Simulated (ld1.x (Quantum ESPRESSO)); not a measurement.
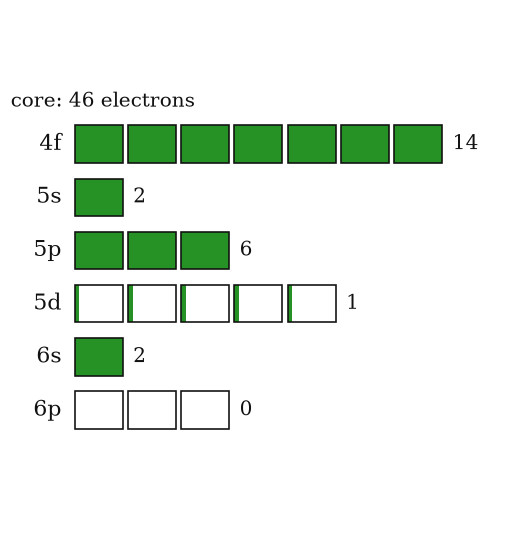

**Figure 1.** The valence shells of the reference configuration: a box for each of the 2l + 1 orbitals, shaded by the share of the shell that is filled, with the electron count at the right.

# Pseudopotential generation for Lu (part 1 of 2)

- system: lutetium (Lu, Z = 71), core [Kr] 4d10, reference valence 4f14 5s2 5p6 5d1 6s2 6p0, valence charge 25.
- method: PAW potential, PBEsol, scalar-relativistic, made with ld1.x (Quantum ESPRESSO) 7.5

### The program's output
```
     Program LD1 v.7.5
     --------------------------- All-electron run ----------------------------

     Lu
     scalar relativistic calculation

     atomic number is 71.00
     dft =PBESOL   lsd =0 sic =0 latt =0  beta=0.20 tr2=1.0E-14
     Exchange-correlation= PBESOL
                           (   1   4  10   8   0   0   0)
     mesh =1271 r(mesh) = 100.71756 a.u. xmin = -7.00 dx = 0.01250
     1 Ry =  13.60569312 eV, c = 137.03599908

     n l     nl                  e(Ry)          e(Ha)          e(eV)
     1 0     1S 1( 2.00)     -4646.7559     -2323.3779    -63222.3348
     2 0     2S 1( 2.00)      -791.0084      -395.5042    -10762.2176
     2 1     2P 1( 6.00)      -695.9169      -347.9585     -9468.4322
     3 0     3S 1( 2.00)      -179.2431       -89.6216     -2438.7273
     3 1     3P 1( 6.00)      -150.7136       -75.3568     -2050.5628
     4 0     4S 1( 2.00)       -35.6600       -17.8300      -485.1794
     4 1     4P 1( 6.00)       -26.2987       -13.1493      -357.8118
     3 2     3D 1(10.00)      -116.4633       -58.2317     -1584.5642
     5 0     5S 1( 2.00)        -4.4897        -2.2448       -61.0853
     5 1     5P 1( 6.00)        -2.3283        -1.1642       -31.6787
     4 2     4D 1(10.00)       -14.0943        -7.0472      -191.7629
     4 3     4F 1(14.00)        -0.7094        -0.3547        -9.6518
     5 2     5D 1( 1.00)        -0.1299        -0.0650        -1.7675
     6 0     6S 1( 2.00)        -0.3436        -0.1718        -4.6756
     6 1     6P 1( 0.00)        -0.0970        -0.0485        -1.3193

     final scf error:  1.9E-15 reached in  34 iterations

     Etot =  -29117.769752 Ry,  -14558.884876 Ha, -396167.439666 eV

     Ekin =   31818.618912 Ry,   15909.309456 Ha,  432914.364518 eV
     Encl =  -71767.991384 Ry,  -35883.995692 Ha, -976453.266828 eV
     Eh   =   11422.952952 Ry,    5711.476476 Ha,  155417.192423 eV
     Exc  =    -591.350232 Ry,    -295.675116 Ha,   -8045.729779 eV

     normalization and overlap integrals

     s(1S/1S) =  1.000000  <r> =   0.0193  <r2> =    0.0005  r(max) =   0.0121
     s(2S/2S) =  1.000000  <r> =   0.0818  <r2> =    0.0079  r(max) =   0.0689
     s(2P/2P) =  1.000000  <r> =   0.0729  <r2> =    0.0065  r(max) =   0.0564
     s(3S/3S) =  1.000000  <r> =   0.2127  <r2> =    0.0517  r(max) =   0.1969
     s(3P/3P) =  1.000000  <r> =   0.2124  <r2> =    0.0523  r(max) =   0.1920
     s(4S/4S) =  1.000000  <r> =   0.4780  <r2> =    0.2581  r(max) =   0.4437
     s(4P/4P) =  1.000000  <r> =   0.5080  <r2> =    0.2937  r(max) =   0.4664
     s(3D/3D) =  1.000000  <r> =   0.1925  <r2> =    0.0435  r(max) =   0.1572
     s(5S/5S) =  1.000000  <r> =   1.1709  <r2> =    1.5449  r(max) =   1.0380
     s(5P/5P) =  1.000000  <r> =   1.3946  <r2> =    2.2185  r(max) =   1.1910
     s(4D/4D) =  1.000000  <r> =   0.5477  <r2> =    0.3483  r(max) =   0.4782
     s(4F/4F) =  1.000000  <r> =   0.7247  <r2> =    0.7013  r(max) =   0.4664
     s(5D/5D) =  1.000000  <r> =   2.9076  <r2> =   10.8458  r(max) =   1.8447
     s(6S/6S) =  1.000000  <r> =   3.6304  <r2> =   15.0329  r(max) =   3.0414
     s(6P/6P) =  1.000000  <r> =   5.3330  <r2> =   33.1609  r(max) =   4.2623

     ------------------------ End of All-electron run ------------------------

     --------------------- Generating PAW atomic setup --------------------

      Generating local potential from pseudized AE potential:
      Matching radius rcloc =   1.1500

      Local pseudo, rcloc= 1.147 Estimated cut-off energy=    18.91 Ry

      Computing core charge for PAW:

       r > 0.57 : true rho core
       r < 0.57 : rho core = a sin(br)/r    a= 101.91  b=   4.31

      Integrated core pseudo-charge :  20.63
      Wfc-us  5S rcutus= 1.939  Estimated cut-off energy=    14.75 Ry
      Wfc-us  6S rcutus= 1.939  Estimated cut-off energy=    29.83 Ry
      Wfc-us  5P rcutus= 2.197  Estimated cut-off energy=    17.62 Ry
      Wfc-us  6P rcutus= 2.197  Estimated cut-off energy=    32.50 Ry
      Wfc-us  5D rcutus= 3.715  Estimated cut-off energy=     8.38 Ry
      Wfc-us  5D rcutus= 3.715  Estimated cut-off energy=     9.40 Ry
      Wfc-us  4F rcutus= 1.038  Estimated cut-off energy=   147.15 Ry
      Wfc-us  4F rcutus= 1.038  Estimated cut-off energy=   246.82 Ry

     Required augmentation: BESSEL   radius:    0.900000
     Suggested rho cutoff for augmentation: 188.90 Ry

     Estimated PAW energy =-1070.991172 Ryd

     The PAW screened D coefficients
    15.62801     8.49949     0.00000     0.00000     0.00000     0.00000
     0.00000     0.00000
     8.49949     4.33982     0.00000     0.00000     0.00000     0.00000
     0.00000     0.00000
     0.00000     0.00000     1.78308     1.53339     0.00000     0.00000
     0.00000     0.00000
     0.00000     0.00000     1.53339     0.76997     0.00000     0.00000
     0.00000     0.00000
     0.00000     0.00000     0.00000     0.00000    -0.11334     0.06261
     0.00000     0.00000
     0.00000     0.00000     0.00000     0.00000     0.06261     0.28566
     0.00000     0.00000
     0.00000     0.00000     0.00000     0.00000     0.00000     0.00000
    -4.55831    -4.23168
     0.00000     0.00000     0.00000     0.00000     0.00000     0.00000
    -4.23168   -10.70585

     The PAW descreened D coefficients (US)
    -2.54053    -4.12448     0.00000     0.00000     0.00000     0.00000
     0.00000     0.00000
    -4.12448    -2.58982     0.00000     0.00000     0.00000     0.00000
     0.00000     0.00000
     0.00000     0.00000     7.62774    -3.28993     0.00000     0.00000
     0.00000     0.00000
     0.00000     0.00000    -3.28993    -2.63272     0.00000     0.00000
     0.00000     0.00000
     0.00000     0.00000     0.00000     0.00000    18.51165    12.22674
     0.00000     0.00000
     0.00000     0.00000     0.00000     0.00000    12.22674     2.92211
     0.00000     0.00000
     0.00000     0.00000     0.00000     0.00000     0.00000     0.00000
    12.38578     1.28431
     0.00000     0.00000     0.00000     0.00000     0.00000     0.00000
     1.28431   -12.64207

     ------------------- End of pseudopotential generation -------------------

     --------------------------- All-electron run ----------------------------

     Lu
     scalar relativistic calculation

     atomic number is 71.00
     dft = SLA  PW   PSX  PSC   lsd =0 sic =0 latt =0  beta=0.20 tr2=1.0E-14
     Exchange-correlation=  SLA  PW   PSX  PSC
                           (   1   4  10   8   0   0   0)
     mesh =1271 r(mesh) = 100.71756 a.u. xmin = -7.00 dx = 0.01250
     1 Ry =  13.60569312 eV, c = 137.03599908

     n l     nl                  e(Ry)          e(Ha)          e(eV)
     1 0     1S 1( 2.00)     -4646.7559     -2323.3779    -63222.3348
     2 0     2S 1( 2.00)      -791.0084      -395.5042    -10762.2176
     2 1     2P 1( 6.00)      -695.9169      -347.9585     -9468.4322
     3 0     3S 1( 2.00)      -179.2431       -89.6216     -2438.7273
     3 1     3P 1( 6.00)      -150.7136       -75.3568     -2050.5628
     4 0     4S 1( 2.00)       -35.6600       -17.8300      -485.1794
     4 1     4P 1( 6.00)       -26.2987       -13.1493      -357.8118
     3 2     3D 1(10.00)      -116.4633       -58.2317     -1584.5642
     5 0     5S 1( 2.00)        -4.4897        -2.2448       -61.0853
     5 1     5P 1( 6.00)        -2.3283        -1.1642       -31.6787
     4 2     4D 1(10.00)       -14.0943        -7.0472      -191.7629
     4 3     4F 1(14.00)        -0.7094        -0.3547        -9.6518
     5 2     5D 1( 1.00)        -0.1299        -0.0650        -1.7675
     6 0     6S 1( 2.00)        -0.3436        -0.1718        -4.6756
     6 1     6P 1( 0.00)        -0.0970        -0.0485        -1.3193

     final scf error:  1.9E-15 reached in  34 iterations

     Etot =  -29117.769752 Ry,  -14558.884876 Ha, -396167.439666 eV

     Ekin =   31818.618912 Ry,   15909.309456 Ha,  432914.364518 eV
     Encl =  -71767.991384 Ry,  -35883.995692 Ha, -976453.266828 eV
     Eh   =   11422.952952 Ry,    5711.476476 Ha,  155417.192423 eV
     Exc  =    -591.350232 Ry,    -295.675116 Ha,   -8045.729779 eV

     normalization and overlap integrals

     s(1S/1S) =  1.000000  <r> =   0.0193  <r2> =    0.0005  r(max) =   0.0121
     s(2S/2S) =  1.000000  <r> =   0.0818  <r2> =    0.0079  r(max) =   0.0689
     s(2P/2P) =  1.000000  <r> =   0.0729  <r2> =    0.0065  r(max) =   0.0564
     s(3S/3S) =  1.000000  <r> =   0.2127  <r2> =    0.0517  r(max) =   0.1969
     s(3P/3P) =  1.000000  <r> =   0.2124  <r2> =    0.0523  r(max) =   0.1920
     s(4S/4S) =  1.000000  <r> =   0.4780  <r2> =    0.2581  r(max) =   0.4437
     s(4P/4P) =  1.000000  <r> =   0.5080  <r2> =    0.2937  r(max) =   0.4664
     s(3D/3D) =  1.000000  <r> =   0.1925  <r2> =    0.0435  r(max) =   0.1572
     s(5S/5S) =  1.000000  <r> =   1.1709  <r2> =    1.5449  r(max) =   1.0380
     s(5P/5P) =  1.000000  <r> =   1.3946  <r2> =    2.2185  r(max) =   1.1910
     s(4D/4D) =  1.000000  <r> =   0.5477  <r2> =    0.3483  r(max) =   0.4782
     s(4F/4F) =  1.000000  <r> =   0.7247  <r2> =    0.7013  r(max) =   0.4664
     s(5D/5D) =  1.000000  <r> =   2.9076  <r2> =   10.8458  r(max) =   1.8447
     s(6S/6S) =  1.000000  <r> =   3.6304  <r2> =   15.0329  r(max) =   3.0414
     s(6P/6P) =  1.000000  <r> =   5.3330  <r2> =   33.1609  r(max) =   4.2623

     ------------------------ End of All-electron run ------------------------

     Computing logarithmic derivative in   3.97924
     Computing logarithmic derivative in   3.97924
     Computing the partial wave expansion
     R is outside the sphere for l=    0 j= 0.00
     R is outside the sphere for l=    0 j= 0.00
     R is outside the sphere for l=    1 j= 0.00
     R is outside the sphere for l=    1 j= 0.00
     R is outside the sphere for l=    2 j= 0.00
     R is outside the sphere for l=    2 j= 0.00
     R is outside the sphere for l=    3 j= 0.00
     R is outside the sphere for l=    3 j= 0.00

     ---------------------- Testing the pseudopotential ----------------------

     Lu
     scalar relativistic calculation

     atomic number is 71.00   valence charge is 25.00
     dft = SLA  PW   PSX  PSC   lsd =0 sic =0 latt =0  beta=0.20 tr2=1.0E-14
     mesh =1271 r(mesh) = 100.71756 xmin = -7.00 dx = 0.01250

     n l     nl             e AE (Ry)        e PS (Ry)    De AE-PS (Ry)
     4 3     4F   1(14.00)       -0.70939       -0.70935       -0.00004
     1 0     5S   1( 2.00)       -4.48969       -4.48970        0.00002
     2 1     5P   1( 6.00)       -2.32834       -2.32834        0.00000
     3 2     5D   1( 1.00)       -0.12991       -0.12986       -0.00005
     2 0     6S   1( 2.00)       -0.34365       -0.34367        0.00002
     3 1     6P   1( 0.00)       -0.09697       -0.09698        0.00001

     eps = 7.1E-15  iter = 27

     Etot =  -29117.769752 Ry,  -14558.884876 Ha, -396167.439666 eV
     Etotps = -1070.991161 Ry,    -535.495580 Ha,  -14571.577072 eV

     Ekin =     984.889835 Ry,     492.444918 Ha,   13400.108856 eV
     Encl =   -1993.759356 Ry,    -996.879678 Ha,  -27126.477962 eV
     Ehrt =     529.228742 Ry,     264.614371 Ha,    7200.523852 eV
     Ecxc =    -591.350381 Ry,    -295.675191 Ha,   -8045.731817 eV

     ---------------------- End of pseudopotential test ----------------------
```

### Output of the test run (extracts)
```
     ---------------------- Testing the pseudopotential ----------------------

     Lu
     scalar relativistic calculation

     atomic number is 71.00   valence charge is 25.00
     dft =SLA  PW   PSX  PSC   lsd =0 sic =0 latt =0  beta=0.20 tr2=1.0E-14
     mesh =1271 r(mesh) = 100.71756 xmin = -7.00 dx = 0.01250

     n l     nl             e AE (Ry)        e PS (Ry)    De AE-PS (Ry)
     4 3     4F   1(14.00)       -0.70939       -0.70935       -0.00004
     1 0     5S   1( 2.00)       -4.48969       -4.48970        0.00002
     2 1     5P   1( 6.00)       -2.32834       -2.32834        0.00000
     3 2     5D   1( 1.00)       -0.12991       -0.12986       -0.00005
     2 0     6S   1( 2.00)       -0.34365       -0.34367        0.00002
     3 1     6P   1( 0.00)       -0.09697       -0.09698        0.00001

     eps = 9.2E-15  iter = 16

     Etot =  -29117.769752 Ry,  -14558.884876 Ha, -396167.439666 eV
     Etotps = -1070.991160 Ry,    -535.495580 Ha,  -14571.577056 eV

     Ekin =     984.889824 Ry,     492.444912 Ha,   13400.108712 eV
     Encl =   -1993.759344 Ry,    -996.879672 Ha,  -27126.477798 eV
     Ehrt =     529.228741 Ry,     264.614371 Ha,    7200.523843 eV
     Ecxc =    -591.350381 Ry,    -295.675191 Ha,   -8045.731813 eV

     ---------------------- End of pseudopotential test ----------------------

     ---------------------- Testing the pseudopotential ----------------------

     Lu
     scalar relativistic calculation

     atomic number is 71.00   valence charge is 25.00
     dft =SLA  PW   PSX  PSC   lsd =0 sic =0 latt =0  beta=0.20 tr2=1.0E-14
     mesh =1271 r(mesh) = 100.71756 xmin = -7.00 dx = 0.01250

     n l     nl             e AE (Ry)        e PS (Ry)    De AE-PS (Ry)
     4 3     4F   1(14.00)       -1.20411       -1.21458        0.01047  !
     1 0     5S   1( 2.00)       -4.98515       -4.97669       -0.00846  !
     2 1     5P   1( 6.00)       -2.82377       -2.82032       -0.00345
     3 2     5D   1( 1.00)       -0.58079       -0.58955        0.00876  !
     2 0     6S   1( 1.00)       -0.75168       -0.74802       -0.00365
     3 1     6P   1( 0.00)       -0.44006       -0.43727       -0.00279

     eps = 3.0E-15  iter = 34

     Etot =  -29117.226674 Ry,  -14558.613337 Ha, -396160.050714 eV
     Etotps = -1070.449620 Ry,    -535.224810 Ha,  -14564.209036 eV
     dEtot_ae =       0.543078 Ry
     dEtot_ps =       0.541539 Ry,   Delta E=       0.001538 Ry

     Ekin =     981.129808 Ry,     490.564904 Ha,   13348.951083 eV
     Encl =   -1977.667899 Ry,    -988.833950 Ha,  -26907.542536 eV
     Ehrt =     517.071949 Ry,     258.535975 Ha,    7035.122265 eV
     Ecxc =    -590.983478 Ry,    -295.491739 Ha,   -8040.739848 eV

     ---------------------- End of pseudopotential test ----------------------

     ---------------------- Testing the pseudopotential ----------------------

     Lu
     scalar relativistic calculation

     atomic number is 71.00   valence charge is 25.00
     dft =SLA  PW   PSX  PSC   lsd =0 sic =0 latt =0  beta=0.20 tr2=1.0E-14
     mesh =1271 r(mesh) = 100.71756 xmin = -7.00 dx = 0.01250

     n l     nl             e AE (Ry)        e PS (Ry)    De AE-PS (Ry)
     4 3     4F   1(14.00)       -1.78859       -1.81744        0.02885  !
     1 0     5S   1( 2.00)       -5.57150       -5.55472       -0.01677  !
     2 1     5P   1( 6.00)       -3.40712       -3.40171       -0.00541  !
     3 2     5D   1( 1.00)       -1.10342       -1.12656        0.02313  !
     2 0     6S   1( 0.00)       -1.19811       -1.18559       -0.01252  !
     3 1     6P   1( 0.00)       -0.82259       -0.81326       -0.00933  !

     eps = 3.9E-15  iter = 53

     Etot =  -29116.254984 Ry,  -14558.127492 Ha, -396146.830207 eV
     Etotps = -1069.485033 Ry,    -534.742516 Ha,  -14551.085157 eV
     dEtot_ae =       1.514767 Ry
     dEtot_ps =       1.506127 Ry,   Delta E=       0.008640 Ry

     Ekin =     976.160016 Ry,     488.080008 Ha,   13281.333622 eV
     Encl =   -1958.191634 Ry,    -979.095817 Ha,  -26642.554445 eV
     Ehrt =     503.130282 Ry,     251.565141 Ha,    6845.436215 eV
     Ecxc =    -590.583697 Ry,    -295.291849 Ha,   -8035.300548 eV

     ---------------------- End of pseudopotential test ----------------------

     ---------------------- Testing the pseudopotential ----------------------

     Lu
     scalar relativistic calculation

     atomic number is 71.00   valence charge is 25.00
     dft =SLA  PW   PSX  PSC   lsd =0 sic =0 latt =0  beta=0.20 tr2=1.0E-14
     mesh =1271 r(mesh) = 100.71756 xmin = -7.00 dx = 0.01250

     n l     nl             e AE (Ry)        e PS (Ry)    De AE-PS (Ry)
     4 3     4F   1(14.00)       -2.66486       -2.57935       -0.08550  !
     1 0     5S   1( 2.00)       -6.45114       -6.44694       -0.00420
     2 1     5P   1( 6.00)       -4.26410       -4.24742       -0.01668  !
     3 2     5D   1( 0.00)       -1.84020       -1.84020        0.00000
     2 0     6S   1( 0.00)       -1.78754       -1.79485        0.00731  !
     3 1     6P   1( 0.00)       -1.32074       -1.35143        0.03069  !

     eps = 2.9E-15  iter = 33

     Etot =  -29114.792117 Ry,  -14557.396059 Ha, -396126.926885 eV
     Etotps = -1068.026070 Ry,    -534.013035 Ha,  -14531.234956 eV
     dEtot_ae =       2.977634 Ry
     dEtot_ps =       2.965090 Ry,   Delta E=       0.012545 Ry

     Ekin =     995.738076 Ry,     497.869038 Ha,   13547.706698 eV
     Encl =   -1958.453110 Ry,    -979.226555 Ha,  -26646.112017 eV
     Ehrt =     485.065192 Ry,     242.532596 Ha,    6599.648148 eV
     Ecxc =    -590.376228 Ry,    -295.188114 Ha,   -8032.477785 eV

     ---------------------- End of pseudopotential test ----------------------

     ---------------------- Testing the pseudopotential ----------------------

     Lu
     scalar relativistic calculation

     atomic number is 71.00   valence charge is 25.00
     dft =SLA  PW   PSX  PSC   lsd =0 sic =0 latt =0  beta=0.20 tr2=1.0E-14
     mesh =1271 r(mesh) = 100.71756 xmin = -7.00 dx = 0.01250

     n l     nl             e AE (Ry)        e PS (Ry)    De AE-PS (Ry)
     4 3     4F   1(14.00)       -0.94065       -0.89603       -0.04462  !
     1 0     5S   1( 2.00)       -4.72610       -4.72378       -0.00231
     2 1     5P   1( 6.00)       -2.55366       -2.54144       -0.01222  !
     3 2     5D   1( 0.00)       -0.27675       -0.21714       -0.05961  !
     2 0     6S   1( 2.00)       -0.44204       -0.44025       -0.00179
     3 1     6P   1( 1.00)       -0.15947       -0.16163        0.00216

     eps = 3.2E-15  iter = 31

     Etot =  -29117.697161 Ry,  -14558.848581 Ha, -396166.452022 eV
     Etotps = -1070.943978 Ry,    -535.471989 Ha,  -14570.935121 eV
     dEtot_ae =       0.072590 Ry
     dEtot_ps =       0.047181 Ry,   Delta E=       0.025409 Ry

     Ekin =     993.530785 Ry,     496.765393 Ha,   13517.674974 eV
     Encl =   -1997.682211 Ry,    -998.841106 Ha,  -27179.851125 eV
     Ehrt =     524.514051 Ry,     262.257026 Ha,    7136.377220 eV
     Ecxc =    -591.306604 Ry,    -295.653302 Ha,   -8045.136191 eV

     ---------------------- End of pseudopotential test ----------------------

     ---------------------- Testing the pseudopotential ----------------------

     Lu
     scalar relativistic calculation

     atomic number is 71.00   valence charge is 25.00
     dft =SLA  PW   PSX  PSC   lsd =0 sic =0 latt =0  beta=0.20 tr2=1.0E-14
     mesh =1271 r(mesh) = 100.71756 xmin = -7.00 dx = 0.01250

     n l     nl             e AE (Ry)        e PS (Ry)    De AE-PS (Ry)
     4 3     4F   1(14.00)       -0.63883       -0.72335        0.08452  !
     1 0     5S   1( 2.00)       -4.41543       -4.42037        0.00495
     2 1     5P   1( 6.00)       -2.26044       -2.28248        0.02204  !
     3 2     5D   1( 2.00)       -0.09903       -0.09672       -0.00230
     2 0     6S   1( 1.00)       -0.32650       -0.33292        0.00642  !
     3 1     6P   1( 0.00)       -0.09463       -0.09938        0.00475

     eps = 4.9E-16  iter = 37

     Etot =  -29117.548613 Ry,  -14558.774306 Ha, -396164.430917 eV
     Etotps = -1070.770618 Ry,    -535.385309 Ha,  -14568.576436 eV
     dEtot_ae =       0.221139 Ry
     dEtot_ps =       0.220541 Ry,   Delta E=       0.000597 Ry

     Ekin =     971.606587 Ry,     485.803293 Ha,   13219.381056 eV
     Encl =   -1980.792537 Ry,    -990.396268 Ha,  -26950.055397 eV
     Ehrt =     529.542912 Ry,     264.771456 Ha,    7204.798362 eV
     Ecxc =    -591.127581 Ry,    -295.563790 Ha,   -8042.700458 eV

     ---------------------- End of pseudopotential test ----------------------
```

(Continued in part 2.) Outcome of the run: generated, but the overlap operator is not positive, so unusable.

The calculation behind this took 4.4 s of wall time on one thread (processor not recorded).
